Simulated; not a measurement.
# Si on Al(100): change of the work function, part 3 of 6

How does Si on the hollow site change the work function of Al(100) as the layer fills?

Plane-wave DFT, LDA, built-in PAW.

So far, work function, upper face (eV): step 2 (the clean slab) 4.49; step 3 (65 atoms, coverage 0.0625 ML, cell 4x4) 4.61.

**4. The covered slab, k-mesh 4×4×1, coverage 0.111 ML**

System of this step: Si/Al(100). The cell holds 37 atoms: 36 Al and 1 Si. Its edges and angles: a = 8.591 Å, b = 8.591 Å, c = 25.471 Å, α = 90.0°, β = 90.0°, γ = 90.0°. Vacuum lies along c.

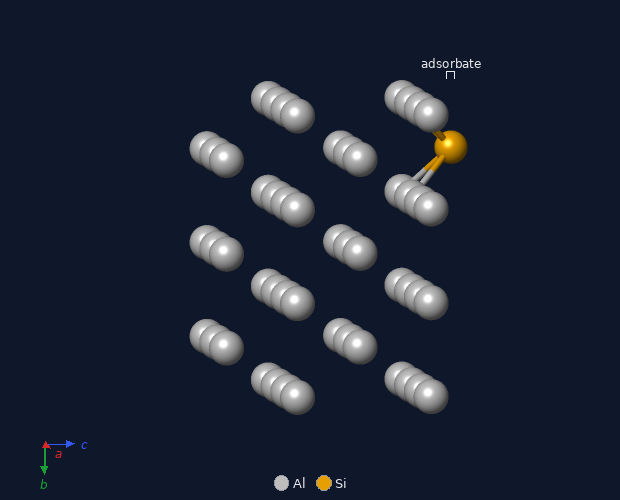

The cell of this step (aluminium light grey, silicon orange). Bonds to atoms that aren't drawn are left out. Some periodic images of atoms are drawn too.

Another coverage, to see how the dipoles act on each other as their distance changes.

Input file input.yaml:

```yaml
crystal:
  lattice:
    - [8.5913473914, 0.0, 0.0]
    - [0.0, 8.5913473914, 0.0]
    - [0.0, 0.0, 25.4709988244]
  atoms:
    - { symbol: Al, position: [0.1666666667, 0.1666666667, 0.3533430339] }
    - { symbol: Al, position: [0.0, 0.0, 0.4328452164] }
    - { symbol: Al, position: [0.1666666667, 0.1666666667, 0.5139455512] }
    - { symbol: Al, position: [0.0, 0.0, 0.5934962226] }
    - { symbol: Al, position: [0.1666666667, 0.5, 0.3533430339] }
    - { symbol: Al, position: [0.0, 0.3333333333, 0.4328452164] }
    - { symbol: Al, position: [0.1666666667, 0.5, 0.5139455512] }
    - { symbol: Al, position: [0.0, 0.3333333333, 0.5934962226] }
    - { symbol: Al, position: [0.1666666667, 0.8333333333, 0.3533430339] }
    - { symbol: Al, position: [0.0, 0.6666666667, 0.4328452164] }
    - { symbol: Al, position: [0.1666666667, 0.8333333333, 0.5139455512] }
    - { symbol: Al, position: [0.0, 0.6666666667, 0.5934962226] }
    - { symbol: Al, position: [0.5, 0.1666666667, 0.3533430339] }
    - { symbol: Al, position: [0.3333333333, 0.0, 0.4328452164] }
    - { symbol: Al, position: [0.5, 0.1666666667, 0.5139455512] }
    - { symbol: Al, position: [0.3333333333, 0.0, 0.5934962226] }
    - { symbol: Al, position: [0.5, 0.5, 0.3533430339] }
    - { symbol: Al, position: [0.3333333333, 0.3333333333, 0.4328452164] }
    - { symbol: Al, position: [0.5, 0.5, 0.5139455512] }
    - { symbol: Al, position: [0.3333333333, 0.3333333333, 0.5934962226] }
    - { symbol: Al, position: [0.5, 0.8333333333, 0.3533430339] }
    - { symbol: Al, position: [0.3333333333, 0.6666666667, 0.4328452164] }
    - { symbol: Al, position: [0.5, 0.8333333333, 0.5139455512] }
    - { symbol: Al, position: [0.3333333333, 0.6666666667, 0.5934962226] }
    - { symbol: Al, position: [0.8333333333, 0.1666666667, 0.3533430339] }
    - { symbol: Al, position: [0.6666666667, 0.0, 0.4328452164] }
    - { symbol: Al, position: [0.8333333333, 0.1666666667, 0.5139455512] }
    - { symbol: Al, position: [0.6666666667, 0.0, 0.5934962226] }
    - { symbol: Al, position: [0.8333333333, 0.5, 0.3533430339] }
    - { symbol: Al, position: [0.6666666667, 0.3333333333, 0.4328452164] }
    - { symbol: Al, position: [0.8333333333, 0.5, 0.5139455512] }
    - { symbol: Al, position: [0.6666666667, 0.3333333333, 0.5934962226] }
    - { symbol: Al, position: [0.8333333333, 0.8333333333, 0.3533430339] }
    - { symbol: Al, position: [0.6666666667, 0.6666666667, 0.4328452164] }
    - { symbol: Al, position: [0.8333333333, 0.8333333333, 0.5139455512] }
    - { symbol: Al, position: [0.6666666667, 0.6666666667, 0.5934962226] }
    - { symbol: Si, position: [0.1666666667, 0.1666666667, 0.6466569661] }
kpoints:
  mp_grid: { grid: [4, 4, 1] }
hamiltonian:
  xc: lda
scf:
  occupations: { method: fermi_dirac, width: 0.1 }
  convergence: { dr2_threshold: 1.0e-08 }
efield:
  axis: 3
  dipole_correction: true
  ramp_position: 0.97
  ramp_width: 0.06
relax:
  f_tol: 0.02
  max_steps: 60
  constraints:
    - { sites: [0, 1, 4, 5, 8, 9, 12, 13, 16, 17, 20, 21, 24, 25, 28, 29, 32, 33] }
output:
  bader: true
  write_potential: true
  write_density: true
  volumetric_format: npy
```

Command:

```bash
$ dft run input.yaml --threads 4 --pin off --max-ram 6144MiB --backend cpu --events-out ev --progress --plain --runs-dir out
```

Numbers of over 12 decimals in the logs are rounded to 6 here.

The log of the run:

```text
[...]
Crystal: 37 atoms, lattice volume = 1880.046 Å³
Basis set: ecut = 420 eV, 36813 PW (Γ)
Bands: 93, of which v1, the nominal top of the filled ones, is band 56 counted from 1 (55 counted from 0)
Symmetry: 8 space group operations
[...]
k-points: 6 of 16
[...]
SCF iter   1: F=—  HF=-19061.491246 eV  |F-HF|=—  |Δ(HF+E_count)|=         —  Δρ=2.53e-3  dr2=1.23e0  ethr=1.77e-3  p=-0.138 e·Å  D=-1.33e-2 V/Å  ΔV_dip=0.34 eV  dr2_dipole=2.38e-1  V_vac-E_F(+/−)=4.71/4.37 eV  ⟨swp⟩=9.8  Hψ=3364  notcnv=0  defer=3
[...]
SCF iter   8: F=-19061.396499 eV  HF=-19061.396499 eV  |F-HF|=1.63e-9  |Δ(HF+E_count)|=   2.60e-8  Δρ=1.76e-7  dr2=8.72e-10  ethr=8.93e-12  p=-0.070 e·Å  D=-6.71e-3 V/Å  ΔV_dip=0.17 eV  dr2_dipole=1.01e-11  V_vac-E_F(+/−)=4.68/4.51 eV  ⟨swp⟩=10.2  Hψ=3698  notcnv=0
SCF 1 converged in 8 iterations: F = -19061.396499 eV  dr2 = 8.72e-10
[...]
relax step   1: F+E_penalty+E_count = -19061.39649939 eV  Δ(F+E_penalty+E_count) = +0.000e0 eV  max|allowed force component| = 1.268e0 eV/Å  Δτ_max = 0.0000 Å  (8 SCF iters, accepted)
[...]
SCF iter   9: F=-19061.640942 eV  HF=-19061.640942 eV  |F-HF|=6.73e-10  |Δ(HF+E_count)|=   6.24e-9  Δρ=1.52e-7  dr2=1.41e-9  ethr=8.93e-12  p=-0.071 e·Å  D=-6.84e-3 V/Å  ΔV_dip=0.17 eV  dr2_dipole=7.64e-11  V_vac-E_F(+/−)=4.70/4.52 eV  ⟨swp⟩=10.2  Hψ=3463  notcnv=0
SCF 2 converged in 9 iterations: F = -19061.640942 eV  dr2 = 1.41e-9
[...]
relax step   2: F+E_penalty+E_count = -19061.64094215 eV  Δ(F+E_penalty+E_count) = -2.444e-1 eV  max|allowed force component| = 4.656e-1 eV/Å  Δτ_max = 0.1949 Å  (9 SCF iters, accepted)
SCF iter   1: F=—  HF=-19061.674413 eV  |F-HF|=—  |Δ(HF+E_count)|=         —  Δρ=6.35e-4  dr2=3.99e-2  ethr=5.84e-4  p=-0.071 e·Å  D=-6.84e-3 V/Å  ΔV_dip=0.17 eV  dr2_dipole=3.46e-4  V_vac-E_F(+/−)=4.69/4.52 eV  ⟨swp⟩=3.2  Hψ=1217  notcnv=0  defer=21
[...]
SCF iter   7: F=-19061.666808 eV  HF=-19061.666808 eV  |F-HF|=1.62e-9  |Δ(HF+E_count)|=   3.38e-8  Δρ=2.45e-7  dr2=3.88e-9  ethr=8.93e-12  p=-0.076 e·Å  D=-7.28e-3 V/Å  ΔV_dip=0.19 eV  dr2_dipole=6.09e-10  V_vac-E_F(+/−)=4.71/4.52 eV  ⟨swp⟩=10.2  Hψ=3623  notcnv=0
SCF 3 converged in 7 iterations: F = -19061.666808 eV  dr2 = 3.88e-9
[...]
relax step   3: F+E_penalty+E_count = -19061.66680777 eV  Δ(F+E_penalty+E_count) = -2.587e-2 eV  max|allowed force component| = 6.195e-2 eV/Å  Δτ_max = 0.0737 Å  (7 SCF iters, accepted)
[...]
relax step   4: F+E_penalty+E_count = -19061.66794645 eV  Δ(F+E_penalty+E_count) = -1.139e-3 eV  max|allowed force component| = 1.902e-2 eV/Å  Δτ_max = 0.0182 Å  (6 SCF iters, accepted)
SCF iter   1: F=—  HF=-19061.668986 eV  |F-HF|=—  |Δ(HF+E_count)|=         —  Δρ=1.73e-4  dr2=2.43e-3  ethr=1.55e-5  p=-0.078 e·Å  D=-7.50e-3 V/Å  ΔV_dip=0.19 eV  dr2_dipole=5.67e-5  V_vac-E_F(+/−)=4.71/4.52 eV  ⟨swp⟩=2.0  Hψ=1220  notcnv=0  defer=20
[...]
SCF iter   6: F=-19061.668538 eV  HF=-19061.668538 eV  |F-HF|=4.03e-9  |Δ(HF+E_count)|=   3.82e-8  Δρ=2.42e-7  dr2=1.76e-9  ethr=8.93e-12  p=-0.081 e·Å  D=-7.82e-3 V/Å  ΔV_dip=0.20 eV  dr2_dipole=1.16e-10  V_vac-E_F(+/−)=4.72/4.52 eV  ⟨swp⟩=9.5  Hψ=4187  notcnv=0
SCF 5 converged in 6 iterations: F = -19061.668538 eV  dr2 = 1.76e-9
[...]
relax step   5: F+E_penalty+E_count = -19061.66853802 eV  Δ(F+E_penalty+E_count) = -5.916e-4 eV  max|allowed force component| = 1.805e-2 eV/Å  Δτ_max = 0.0208 Å  (6 SCF iters, accepted)
[...]
SCF converged after 6 iterations
Free energy (F): -19061.668538 eV
[...]
Internal energy: -19061.168364 eV  (E = F + TS)
E sigma→0 (E₀):  -19061.418451 eV
Entropy (-TS):   -0.500174 eV (-13.518 meV/atom)
Fermi energy:    -0.562257 eV
Dipole field:    D = -0.007821 V/Å  (p = -0.081254 e·Å, saw-weighted, corrected)
Work function:   Φ+ = 4.7224 eV   Φ− = 4.5232 eV
[...]
--- Forces (eV/Å), atoms counted from 1 ---
  atom   1  Al    -0.00000000     0.00000000     0.05760308
  atom   2  Al    -0.03714390    -0.03714390    -0.02305635
  atom   3  Al     0.00000000     0.00000000    -0.01804663
  atom   4  Al     0.00367104     0.00367104     0.00097871
  atom   5  Al     0.00000000     0.03329467     0.02269488
  atom   6  Al    -0.03714390     0.03714390    -0.02305635
  atom   7  Al     0.00000000    -0.00018215     0.00274717
  atom   8  Al     0.00367104    -0.00367104     0.00097871
  atom   9  Al     0.00000000    -0.03329467     0.02269488
  atom  10  Al     0.06658204     0.00000000    -0.05265150
  atom  11  Al     0.00000000     0.00018215     0.00274717
  atom  12  Al    -0.00133011     0.00000000    -0.00036028
  atom  13  Al     0.03329467     0.00000000     0.02269488
  atom  14  Al     0.03714390    -0.03714390    -0.02305635
  atom  15  Al    -0.00018215     0.00000000     0.00274717
  atom  16  Al    -0.00367104     0.00367104     0.00097871
  atom  17  Al    -0.03345106    -0.03345106     0.05453063
  atom  18  Al     0.03714390     0.03714390    -0.02305635
  atom  19  Al     0.00132492     0.00132492     0.00009537
  atom  20  Al    -0.00367104    -0.00367104     0.00097871
  atom  21  Al    -0.03345106     0.03345106     0.05453063
  atom  22  Al    -0.06658204     0.00000000    -0.05265150
  atom  23  Al     0.00132492    -0.00132492     0.00009537
  atom  24  Al     0.00133011     0.00000000    -0.00036028
  atom  25  Al    -0.03329467     0.00000000     0.02269488
  atom  26  Al     0.00000000     0.06658204    -0.05265150
  atom  27  Al     0.00018215     0.00000000     0.00274717
  atom  28  Al     0.00000000    -0.00133011    -0.00036028
  atom  29  Al     0.03345106    -0.03345106     0.05453063
  atom  30  Al     0.00000000    -0.06658204    -0.05265150
  atom  31  Al    -0.00132492     0.00132492     0.00009537
  atom  32  Al     0.00000000     0.00133011    -0.00036028
  atom  33  Al     0.03345106     0.03345106     0.05453063
  atom  34  Al    -0.00000000     0.00000000    -0.05847778
  atom  35  Al    -0.00132492    -0.00132492     0.00009537
  atom  36  Al    -0.00000000     0.00000000     0.00060411
  atom  37  Si     0.00000000     0.00000000    -0.00252728
  max |Σ_I F_I| component: 9.30e-4 eV/Å
--- Band table (eV; the first three rows and the last of 6) ---
  k-point 0: bands = [... 52 lower, -0.8554, -0.8192, -0.7874, -0.7804, -0.7804, -0.6844, -0.6441, -0.6441, ... 33 higher]
  k-point 1: bands = [... 52 lower, -1.1194, -0.8487, -0.7186, -0.3854, -0.3091, -0.2716, -0.1884, -0.1318, ... 33 higher]
  k-point 2: bands = [... 52 lower, -1.3713, -0.8656, -0.7197, -0.5495, -0.1475, -0.1353, -0.0954, 0.2715, ... 33 higher]
  k-point 5: bands = [... 52 lower, -0.8480, -0.6075, -0.3429, -0.2152, -0.0557, -0.0419, 0.0193, 0.0281, ... 33 higher]
--- Relaxed structure (5 steps of the walk, 5 accepted, 0 SCFs on fresh bases) ---
  F+E_penalty+E_count = -19061.66853802 eV   max|allowed force component| = 1.805e-2 eV/Å
  atoms:
    - { symbol: Al, position: [0.166667, 0.166667, 0.3533430339] }
    - { symbol: Al, position: [1.6666659794015235e-11, 1.6666659794015235e-11, 0.432845] }
    - { symbol: Al, position: [0.166667, 0.166667, 0.512502] }
    - { symbol: Al, position: [-0.00412503, -0.00412503, 0.589950] }
    - { symbol: Al, position: [0.166667, 0.500000, 0.3533430339] }
    - { symbol: Al, position: [1.6666659794015235e-11, 0.333333, 0.432845] }
    - { symbol: Al, position: [0.166667, 0.497520, 0.511072] }
    - { symbol: Al, position: [-0.00412503, 0.337458, 0.589950] }
    - { symbol: Al, position: [0.166667, 0.833333, 0.3533430339] }
    - { symbol: Al, position: [1.6666659794015235e-11, 0.666667, 0.432845] }
    - { symbol: Al, position: [0.166667, 0.835814, 0.511072] }
    - { symbol: Al, position: [-0.00108501, 0.666667, 0.587811] }
    - { symbol: Al, position: [0.500000, 0.166667, 0.3533430339] }
    - { symbol: Al, position: [0.333333, 1.6666659794015235e-11, 0.432845] }
    - { symbol: Al, position: [0.497520, 0.166667, 0.511072] }
    - { symbol: Al, position: [0.337458, -0.00412503, 0.589950] }
    - { symbol: Al, position: [0.500000, 0.500000, 0.3533430339] }
    - { symbol: Al, position: [0.333333, 0.333333, 0.432845] }
    - { symbol: Al, position: [0.500388, 0.500388, 0.508989] }
    - { symbol: Al, position: [0.337458, 0.337458, 0.589950] }
    - { symbol: Al, position: [0.500000, 0.833333, 0.3533430339] }
    - { symbol: Al, position: [0.333333, 0.666667, 0.432845] }
    - { symbol: Al, position: [0.500388, 0.832945, 0.508989] }
    - { symbol: Al, position: [0.334418, 0.666667, 0.587811] }
    - { symbol: Al, position: [0.833333, 0.166667, 0.3533430339] }
    - { symbol: Al, position: [0.666667, 1.6666659794015235e-11, 0.432845] }
    - { symbol: Al, position: [0.835814, 0.166667, 0.511072] }
    - { symbol: Al, position: [0.666667, -0.00108501, 0.587811] }
    - { symbol: Al, position: [0.833333, 0.500000, 0.3533430339] }
    - { symbol: Al, position: [0.666667, 0.333333, 0.432845] }
    - { symbol: Al, position: [0.832945, 0.500388, 0.508989] }
    - { symbol: Al, position: [0.666667, 0.334418, 0.587811] }
    - { symbol: Al, position: [0.833333, 0.833333, 0.3533430339] }
    - { symbol: Al, position: [0.666667, 0.666667, 0.432845] }
    - { symbol: Al, position: [0.832945, 0.832945, 0.508989] }
    - { symbol: Al, position: [0.666667, 0.666667, 0.586689] }
    - { symbol: Si, position: [0.166667, 0.166667, 0.648781] }
--- Bader charges: 37 sites ---
  site symbol  charge [e]  shift [e]
     0     Al      0.0268     0.0000
     1     Al     -0.0138     0.0000
     2     Al      0.0053     0.0000
     3     Al      0.3609     0.0018
     4     Al      0.0132     0.0000
     5     Al     -0.0139     0.0000
     6     Al     -0.0409     0.0000
     7     Al      0.3609     0.0018
     8     Al      0.0132     0.0000
     9     Al      0.0016     0.0000
    10     Al     -0.0409     0.0000
    11     Al     -0.0002     0.0000
    12     Al      0.0132     0.0000
    13     Al     -0.0138     0.0000
    14     Al     -0.0409     0.0000
    15     Al      0.3609     0.0018
    16     Al      0.0092     0.0000
    17     Al     -0.0138     0.0000
    18     Al      0.0032     0.0000
    19     Al      0.3609     0.0018
    20     Al      0.0092     0.0000
    21     Al      0.0016     0.0000
    22     Al      0.0032     0.0000
    23     Al     -0.0002     0.0000
    24     Al      0.0132     0.0000
    25     Al      0.0016     0.0000
    26     Al     -0.0409     0.0000
    27     Al     -0.0002     0.0000
    28     Al      0.0092     0.0000
    29     Al      0.0016     0.0000
    30     Al      0.0032     0.0000
    31     Al     -0.0002     0.0000
    32     Al      0.0092     0.0000
    33     Al     -0.0330     0.0000
    34     Al      0.0032     0.0000
    35     Al      0.0071     0.0000
    36     Si     -1.3392     0.0072
  estimated error of the sums over rays = 6.3e-4 e
```

The job ended after 2.7 min (4 threads of Arm Neoverse V2, shared host; peak memory 3.1 GiB).

Relaxation path:

| step | energy less that of the first step (eV) | largest force component (eV/Å) |
| --- | --- | --- |
| 1 | 0.0000 | 1.2680 |
| 2 | -0.2444 | 0.4656 |
| 3 | -0.2703 | 0.0620 |
| 4 | -0.2714 | 0.0190 |
| 5 | -0.2720 | 0.0180 |

Forces are held to the 8 operations that the run works with; a distortion that breaks them can't arise in this run.

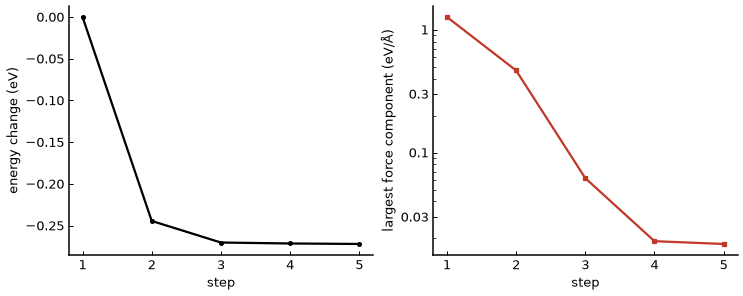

Energy and largest force along the relaxation.

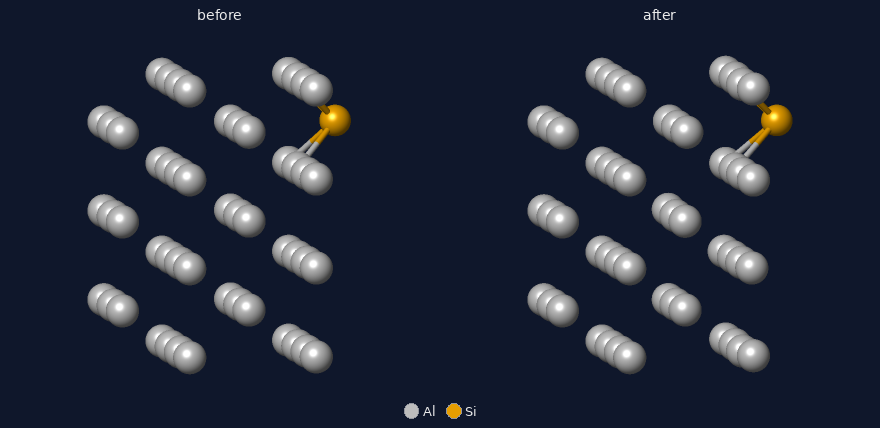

Before and after, at one scale. Bonds to atoms that aren't drawn are left out.

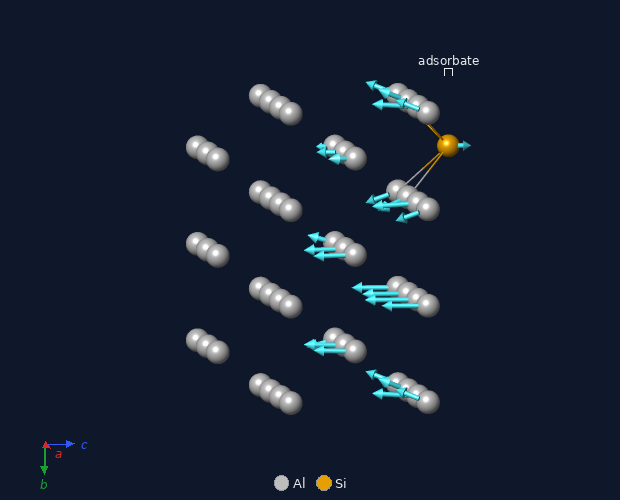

Displacements in the relaxation, exaggerated; the longest in the cell stands for 0.17 Å. Bonds to atoms that aren't drawn are left out. Some periodic images of atoms are drawn too.

The atoms that moved most (Å):

| atom | dx | dy | dz | length |
| --- | --- | --- | --- | --- |
| Al36 | 0.000 | 0.000 | -0.173 | 0.173 |
| Al12 | -0.009 | 0.000 | -0.145 | 0.145 |
| Al28 | 0.000 | -0.009 | -0.145 | 0.145 |
| Al24 | 0.009 | 0.000 | -0.145 | 0.145 |
| Al32 | 0.000 | 0.009 | -0.145 | 0.145 |
| Al19 | 0.003 | 0.003 | -0.126 | 0.126 |
| Al31 | -0.003 | 0.003 | -0.126 | 0.126 |
| Al23 | 0.003 | -0.003 | -0.126 | 0.126 |

Final coordinates:

```xyz
37
Lattice="8.5913 0.0000 0.0000 0.0000 8.5913 0.0000 0.0000 0.0000 25.4710" Properties=species:S:1:pos:R:3
Al    1.4319    1.4319    9.0000
Al    0.0000    0.0000   11.0250
Al    1.4319    1.4319   13.0539
Al   -0.0354   -0.0354   15.0266
Al    1.4319    4.2957    9.0000
Al    0.0000    2.8638   11.0250
Al    1.4319    4.2744   13.0175
Al   -0.0354    2.8992   15.0266
Al    1.4319    7.1595    9.0000
Al    0.0000    5.7276   11.0250
Al    1.4319    7.1808   13.0175
Al   -0.0093    5.7276   14.9721
Al    4.2957    1.4319    9.0000
Al    2.8638    0.0000   11.0250
Al    4.2744    1.4319   13.0175
Al    2.8992   -0.0354   15.0266
Al    4.2957    4.2957    9.0000
Al    2.8638    2.8638   11.0250
Al    4.2990    4.2990   12.9645
Al    2.8992    2.8992   15.0266
Al    4.2957    7.1595    9.0000
Al    2.8638    5.7276   11.0250
Al    4.2990    7.1561   12.9645
Al    2.8731    5.7276   14.9721
Al    7.1595    1.4319    9.0000
Al    5.7276    0.0000   11.0250
Al    7.1808    1.4319   13.0175
Al    5.7276   -0.0093   14.9721
Al    7.1595    4.2957    9.0000
Al    5.7276    2.8638   11.0250
Al    7.1561    4.2990   12.9645
Al    5.7276    2.8731   14.9721
Al    7.1595    7.1595    9.0000
Al    5.7276    5.7276   11.0250
Al    7.1561    7.1561   12.9645
Al    5.7276    5.7276   14.9436
Si    1.4319    1.4319   16.5251
```

This step gave:

```yaml
energy_at_zero_smearing: -19061.4185 eV
work_function_upper_face: 4.722 eV
work_function_lower_face: 4.523 eV
dipole_along_the_normal: -0.08125 e·Å
step_between_the_vacuum_levels: 0.1992 eV
```

The relaxation took 5 steps and lowered the energy by 0.27 eV; the largest force on the free atoms ends at 0.018 eV/Å.

The covered face has 4.72 eV, +0.23 eV against the clean one; the bare back face has moved by +0.03 eV, a measure of how thin the slab is.

[end of part 3 of 6]

[Logs are printed without paths, hosts, clocks, repeated set-up lines and the standing remarks that a program may print on its own settings, such as how far it seeks lower states.]

[Hosts, paths, dates, database ids (printed as entryN), source tags and the programs' standing remarks are cut or masked in the printed files.]

[Maps of the electrostatic potential energy from the program leave out the sawtooth potential of an applied field or a dipole correction, so their vacuum need not be flat; planar profiles and work functions include it.]
